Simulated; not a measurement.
Run report: AlH₂Cl₂F, geometry relaxation (part 2 of 2)

The same run, continued: AlH₂Cl₂F; RHF/def2-SVP. It belongs to a series of runs on one base structure; here: end point A relaxed.

Geometry of the input (Å):
```
Al 0.0068  0.2158  -0.1270
H  0.0172  0.2047  1.4342
Cl 1.8046  0.3374  -1.1840
Cl -1.8072  0.2709  -1.1619
F  0.0577  -2.3109  1.2598
H  0.0487  -1.6165  1.8509
```

```
mean field -34319.87978082 eV, -1261.2323190950 hartree, gradient 2.2e-5 eV, S^2 0.000000; 1 other end points of the search recorded, 0 dependent functions left out
the calculation of the forces begins
reference -34319.87978082 eV, -1261.2323190950 hartree; 29, 29 occupied and 49, 49 virtual orbitals, 762 factors
Total energy: -34319.87978082 eV, -1261.2323190950 hartree
Atom 0 at     0.009395     0.099976     0.070273 Å, force     0.000054    -0.001374    -0.000362 eV/Å
Atom 1 at     0.006866     0.721381     1.507671 Å, force    -0.000001     0.000552    -0.000850 eV/Å
Atom 2 at     1.809662     0.066542    -1.032896 Å, force    -0.001113     0.000161     0.000909 eV/Å
Atom 3 at    -1.801240     0.003313    -1.011984 Å, force     0.001105     0.000158     0.000901 eV/Å
Atom 4 at     0.047678    -1.836224     0.816827 Å, force     0.000034    -0.000137     0.006974 eV/Å
Atom 5 at     0.055440    -1.953488     1.722109 Å, force    -0.000080     0.000641    -0.007572 eV/Å
Dipole moment:     0.014240    -0.517954     0.860309 e Å
```

### Trajectory as extended XYZ (Å, eV, eV/Å), 12 frames, from step=1 to step=12
```
6
Properties=species:S:1:pos:R:3:forces:R:3 step=1 energy=-34319.49222
Al    0.0068    0.2158   -0.1270    0.0048  -0.1905   0.0795
H     0.0172    0.2047    1.4342   -0.0061   0.2610  -0.0333
Cl    1.8046    0.3374   -1.1840    0.0163   0.0011  -0.0043
Cl   -1.8072    0.2709   -1.1619   -0.0162   0.0009  -0.0031
F     0.0577   -2.3109    1.2598   -0.0069   0.4102   0.0744
H     0.0487   -1.6165    1.8509    0.0081  -0.4827  -0.1133
6
Properties=species:S:1:pos:R:3:forces:R:3 step=2 energy=-34319.47734 accepted=F
Al    0.0072    0.1983   -0.1298    0.0050  -0.1703   0.3878
H     0.0146    0.3260    1.4302   -0.0040   0.2044  -0.0842
Cl    1.8053    0.3187   -1.1884    0.0607  -0.0493  -0.0601
Cl   -1.8071    0.2525   -1.1660   -0.0599  -0.0508  -0.0596
F     0.0556   -2.2332    1.1409   -0.0149   1.7897   2.7232
H     0.0522   -1.7608    1.9850    0.0131  -1.7237  -2.9071
6
Properties=species:S:1:pos:R:3:forces:R:3 step=3 energy=-34319.54793
Al    0.0076    0.1797   -0.1216    0.0019  -0.0436   0.2427
H     0.0152    0.2997    1.4382   -0.0028   0.1306  -0.0631
Cl    1.8043    0.3242   -1.1802    0.0401  -0.0704  -0.0333
Cl   -1.8062    0.2579   -1.1579   -0.0379  -0.0712  -0.0328
F     0.0564   -2.2659    1.1835   -0.0118   0.9280   0.7147
H     0.0505   -1.6940    1.9101    0.0106  -0.8733  -0.8281
6
Properties=species:S:1:pos:R:3:forces:R:3 step=4 energy=-34319.59095
Al    0.0079    0.1642   -0.1068    0.0031  -0.0939   0.2961
H     0.0147    0.3308    1.4471   -0.0039   0.1962  -0.0399
Cl    1.8029    0.3010   -1.1735    0.0442  -0.0784  -0.0344
Cl   -1.8039    0.2349   -1.1512   -0.0419  -0.0793  -0.0339
F     0.0549   -2.1916    1.1236   -0.0089   0.8110   0.9158
H     0.0514   -1.7378    1.9328    0.0073  -0.7556  -1.1037
6
Properties=species:S:1:pos:R:3:forces:R:3 step=5 energy=-34319.65747
Al    0.0077    0.1492   -0.0630    0.0015  -0.1132   0.0167
H     0.0130    0.4237    1.4709   -0.0038   0.0964   0.0498
Cl    1.8056    0.2492   -1.1459   -0.0550  -0.0873   0.0437
Cl   -1.8051    0.1846   -1.1253    0.0611  -0.0846   0.0466
F     0.0536   -2.1498    1.0525   -0.0072   0.6652   0.4333
H     0.0530   -1.7554    1.8828    0.0034  -0.4765  -0.5900
6
Properties=species:S:1:pos:R:3:forces:R:3 step=6 energy=-34319.77090
Al    0.0084    0.1062   -0.0070    0.0070  -0.2508   0.0393
H     0.0116    0.4842    1.5076   -0.0057   0.1773   0.0337
Cl    1.8040    0.1747   -1.1089   -0.0680  -0.0622   0.0704
Cl   -1.8008    0.1118   -1.0887    0.0721  -0.0599   0.0727
F     0.0516   -1.9952    0.9342   -0.0067   0.5413   0.7019
H     0.0529   -1.7802    1.8348    0.0013  -0.3457  -0.9180
6
Properties=species:S:1:pos:R:3:forces:R:3 step=7 energy=-34319.84712
Al    0.0103    0.0357    0.0599   -0.0039   0.2408   0.0404
H     0.0090    0.5818    1.5374   -0.0007   0.0549  -0.0846
Cl    1.7989    0.0958   -1.0574    0.0375  -0.0415   0.0187
Cl   -1.7919    0.0339   -1.0369   -0.0361  -0.0436   0.0187
F     0.0478   -1.8391    0.8177    0.0094  -0.0915   1.1630
H     0.0537   -1.8067    1.7512   -0.0062  -0.1190  -1.1562
6
Properties=species:S:1:pos:R:3:forces:R:3 step=8 energy=-34319.86250
Al    0.0093    0.1101    0.0806    0.0043  -0.1930  -0.0656
H     0.0089    0.6687    1.5444   -0.0032   0.0861  -0.0309
Cl    1.8056    0.0344   -1.0212    0.0651   0.1158  -0.0312
Cl   -1.7956   -0.0303   -1.0004   -0.0711   0.1157  -0.0309
F     0.0460   -1.8219    0.7766    0.0047  -0.0192   0.3490
H     0.0536   -1.8595    1.6920    0.0003  -0.1053  -0.1904
6
Properties=species:S:1:pos:R:3:forces:R:3 step=9 energy=-34319.87888
Al    0.0092    0.1048    0.0740    0.0003  -0.0090  -0.0425
H     0.0069    0.7409    1.4990   -0.0009   0.0220   0.0758
Cl    1.8053    0.0666   -1.0328    0.0370  -0.0067  -0.0117
Cl   -1.7968    0.0030   -1.0123   -0.0369  -0.0069  -0.0108
F     0.0468   -1.8307    0.8215    0.0018  -0.0387   0.0657
H     0.0564   -1.9832    1.7225   -0.0012   0.0393  -0.0764
6
Properties=species:S:1:pos:R:3:forces:R:3 step=10 energy=-34319.87943
Al    0.0094    0.0989    0.0718   -0.0002   0.0258   0.0364
H     0.0068    0.7313    1.5073    0.0005  -0.0409  -0.0294
Cl    1.8081    0.0660   -1.0313    0.0228  -0.0045  -0.0097
Cl   -1.7996    0.0027   -1.0104   -0.0227  -0.0052  -0.0094
F     0.0477   -1.8421    0.8148   -0.0008   0.0417  -0.0245
H     0.0554   -1.9552    1.7199    0.0005  -0.0169   0.0367
6
Properties=species:S:1:pos:R:3:forces:R:3 step=11 energy=-34319.87963
Al    0.0094    0.1002    0.0676   -0.0002  -0.0035   0.0350
H     0.0068    0.7139    1.5098    0.0002   0.0110  -0.0238
Cl    1.8109    0.0667   -1.0337   -0.0071   0.0032  -0.0007
Cl   -1.8025    0.0036   -1.0127    0.0069   0.0032  -0.0012
F     0.0477   -1.8335    0.8180    0.0001  -0.0156  -0.0368
H     0.0555   -1.9494    1.7230    0.0001   0.0018   0.0276
6
Properties=species:S:1:pos:R:3:forces:R:3 step=12 energy=-34319.87978
Al    0.0094    0.1000    0.0703    0.0001  -0.0014  -0.0004
H     0.0069    0.7214    1.5077    0.0000   0.0006  -0.0008
Cl    1.8097    0.0665   -1.0329   -0.0011   0.0002   0.0009
Cl   -1.8012    0.0033   -1.0120    0.0011   0.0002   0.0009
F     0.0477   -1.8362    0.8168    0.0000  -0.0001   0.0070
H     0.0554   -1.9535    1.7221   -0.0001   0.0006  -0.0076
```

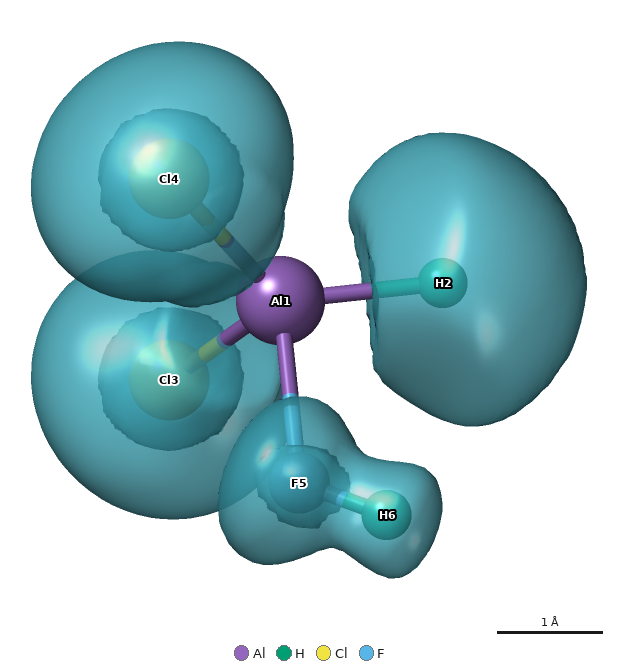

Figure 1. Isosurface of the ELF at 0.75 (cyan), seen at an oblique angle. Core shells and regions of very low density are left out. Values along some short contacts: Al–Cl (2.11 Å): the ELF peaks at about 0.90 in the valence shell of Cl, 0.9 Å from its nucleus, and is about 0.85 at the midpoint.

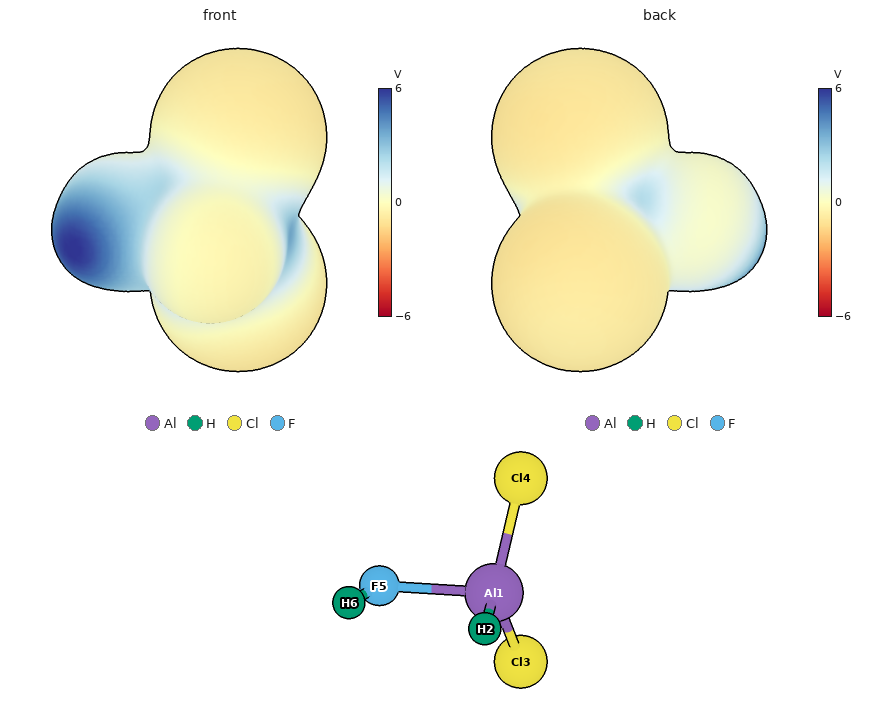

Figure 2. The electrostatic potential painted on the density surface at 0.002 e/bohr³, seen at a tilt and from behind; the colour scale runs from red (negative) to blue (positive). The bare structure is drawn below in the same view.

The run behind this (6 atoms in its input) took 6 s of wall time on one thread of AMD EPYC 9R45 (Zen 5), with a peak memory of 0.18 GiB. The command was `dft run input.yaml --threads 1 --pin off --max-ram 2048MiB --backend cpu --events-out ev --progress --plain --runs-dir out`. The host was shared, and the program was a development build.
